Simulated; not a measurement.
**CH6BClSi: a changed input and its effect**

System: CH6BClSi.
Method of run 1: RKS PBE-D4/def2-TZVPP.

The geometry comes from this level: PBE0-D4/def2-TZVP. Text and figures count atoms from 1; the logs count them from 0 in places.

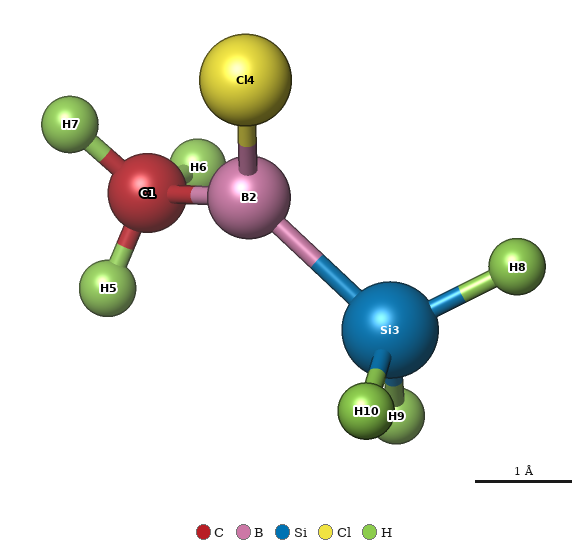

**Figure 1.** The structure (ball-and-stick view, seen at a tilt; atoms are numbered from 1 in the order of the input).

**Input file, run 1**
```yaml
crystal:
  periodic: [false, false, false]
  atoms:
    - {symbol: C, position_ang: [-0.588371, 1.315542, -0.663439]}
    - {symbol: B, position_ang: [-0.310425, -0.206836, -0.540774]}
    - {symbol: Si, position_ang: [0.767892, -1.065908, 0.944312]}
    - {symbol: Cl, position_ang: [-0.967638, -1.307145, -1.745230]}
    - {symbol: H, position_ang: [0.323408, 1.898295, -0.494706]}
    - {symbol: H, position_ang: [-1.258473, 1.599048, 0.160645]}
    - {symbol: H, position_ang: [-1.052288, 1.620893, -1.602378]}
    - {symbol: H, position_ang: [0.002968, -2.179429, 1.569439]}
    - {symbol: H, position_ang: [1.146301, -0.093225, 2.007258]}
    - {symbol: H, position_ang: [2.019928, -1.632532, 0.367672]}
basis:
  gaussian: {orbitals: def2-TZVPP}
hamiltonian: {xc: pbe, dispersion: d4}
output: {forces: true, orbitals: {seedname: orbitals}}
```

Hardware: 2 CPU threads, shared host.

**Output (run 1)**
```
Functional definition: PBE
  parameter kappa = 0.804
  parameter beta = 0.06672455060314922
  exchange = pbe_x(kappa = kappa, mu = beta*pi^2/3)
  correlation = pbe_c(beta = beta)
1285 factors; their error is unknown
mean field evaluation 1: about -22190.8785 eV, gradient 6.5e1 eV
mean field evaluation 2: about -22172.9632 eV, gradient 9.8e1 eV
mean field evaluation 4: about -22201.1705 eV, gradient 9.8e0 eV
mean field evaluation 8: about -22201.3760 eV, gradient 3.7e-1 eV
mean field evaluation 16: about -22201.3762 eV, gradient 4.9e-5 eV
mean field -22201.37618441 eV, -815.8855261440 hartree, gradient 4.9e-5 eV, S^2 0.000000; 0 other end points of the search recorded, 0 dependent functions left out
the calculation of the forces begins
reference -22201.37623045 eV, -815.8855278356 hartree; 24, 24 occupied and 206, 206 virtual orbitals, 1285 factors
Total energy: -22201.58554912 eV, -815.8932201549 hartree
Atom 0 at    -0.588371     1.315542    -0.663439 Å, force     0.026449    -0.123371    -0.023727 eV/Å
Atom 1 at    -0.310425    -0.206836    -0.540774 Å, force     0.065803     0.010651     0.094332 eV/Å
Atom 2 at     0.767892    -1.065908     0.944312 Å, force    -0.080553     0.083169    -0.079480 eV/Å
Atom 3 at    -0.967638    -1.307145    -1.745230 Å, force    -0.077236    -0.139654    -0.145027 eV/Å
Atom 4 at     0.323408     1.898295    -0.494706 Å, force     0.167033     0.126982     0.045332 eV/Å
Atom 5 at    -1.258473     1.599048     0.160645 Å, force    -0.118391     0.075363     0.158631 eV/Å
Atom 6 at    -1.052288     1.620893    -1.602378 Å, force    -0.096537     0.070269    -0.182084 eV/Å
Atom 7 at     0.002968    -2.179429     1.569439 Å, force    -0.065815    -0.123317     0.067929 eV/Å
Atom 8 at     1.146301    -0.093225     2.007258 Å, force     0.048318     0.086911     0.114251 eV/Å
Atom 9 at     2.019928    -1.632532     0.367672 Å, force     0.130929    -0.067002    -0.050157 eV/Å
Dipole moment:    -0.035345     0.264918     0.021746 e Å
```

The input of run 2 differs as follows (lines with − go, lines with + come):
```diff
-hamiltonian: {xc: pbe, dispersion: d4}
+hamiltonian: {xc: {name: B3LYP}, dispersion: d4}
```

What does this change do to the results?

The total energies belong to different models, so their difference says nothing on which is more stable or more accurate. The HOMO goes from −6.59 to −7.63 eV. The LUMO goes from −2.71 to −1.94 eV. The dipole moment goes from 1.29 to 1.32 D.

**Output (run 2)**
```
Functional definition: B3LYP
  parameter a0 = 0.2
  parameter ax = 0.72
  parameter ac = 0.81
  exchange = (1 - a0 - ax)*slater_x + ax*b88_x + a0*exact_x
  correlation = (1 - ac)*vwn_rpa_c + ac*lyp_c
1307 factors; their error is unknown
mean field evaluation 1: about -22207.8881 eV, gradient 5.5e1 eV
mean field evaluation 2: about -22203.7259 eV, gradient 6.4e1 eV
mean field evaluation 4: about -22214.7801 eV, gradient 4.2e0 eV
mean field evaluation 8: about -22214.8183 eV, gradient 2.4e-2 eV
mean field evaluation 16: about -22214.8438 eV, gradient 1.3e-4 eV
mean field -22214.84379487 eV, -816.3804516996 hartree, gradient 1.5e-5 eV, S^2 0.000000; 0 other end points of the search recorded, 0 dependent functions left out
the calculation of the forces begins
reference -22214.84408846 eV, -816.3804624887 hartree; 24, 24 occupied and 206, 206 virtual orbitals, 1307 factors
Total energy: -22215.18315699 eV, -816.3929230275 hartree
Atom 0 at    -0.588371     1.315542    -0.663439 Å, force    -0.010047     0.072499     0.019555 eV/Å
Atom 1 at    -0.310425    -0.206836    -0.540774 Å, force     0.082754     0.056522     0.129035 eV/Å
Atom 2 at     0.767892    -1.065908     0.944312 Å, force     0.056222    -0.036354     0.072706 eV/Å
Atom 3 at    -0.967638    -1.307145    -1.745230 Å, force    -0.085494    -0.133398    -0.155340 eV/Å
Atom 4 at     0.323408     1.898295    -0.494706 Å, force    -0.043843    -0.008619    -0.019364 eV/Å
Atom 5 at    -1.258473     1.599048     0.160645 Å, force     0.019194     0.008335    -0.039689 eV/Å
Atom 6 at    -1.052288     1.620893    -1.602378 Å, force     0.025399     0.001797     0.048747 eV/Å
Atom 7 at     0.002968    -2.179429     1.569439 Å, force     0.048824     0.067160    -0.033447 eV/Å
Atom 8 at     1.146301    -0.093225     2.007258 Å, force    -0.021564    -0.060455    -0.061049 eV/Å
Atom 9 at     2.019928    -1.632532     0.367672 Å, force    -0.071446     0.032512     0.038847 eV/Å
Dipole moment:    -0.024377     0.270721     0.039833 e Å
```

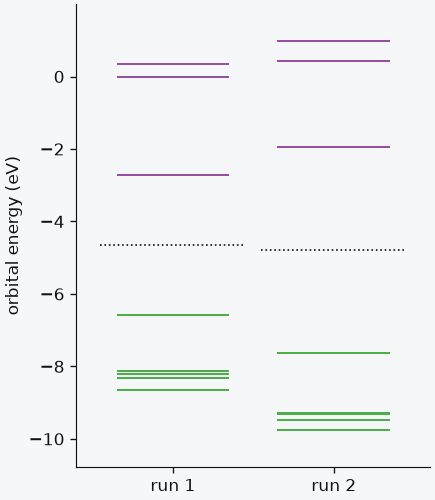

**Figure 2.** The five highest filled and three lowest empty orbital energies of the two runs; the dotted lines part filled from empty levels. The HOMO–LUMO gap is 3.88 eV in run 1 and 5.69 eV in run 2.

**The two runs side by side**

| quantity | run 1 | run 2 |
| --- | --- | --- |
| outcome | converged | converged |
| total energy (hartree) | −815.893220 | −816.392923 |
| HOMO (eV) | −6.59 | −7.63 |
| LUMO (eV) | −2.71 | −1.94 |
| dipole moment (D) | 1.29 | 1.32 |
| largest force (eV/Å) | 0.218 | 0.222 |
| basis functions | 230 | 230 |
| wall time (shared host) | 4.9 s | 10 s |
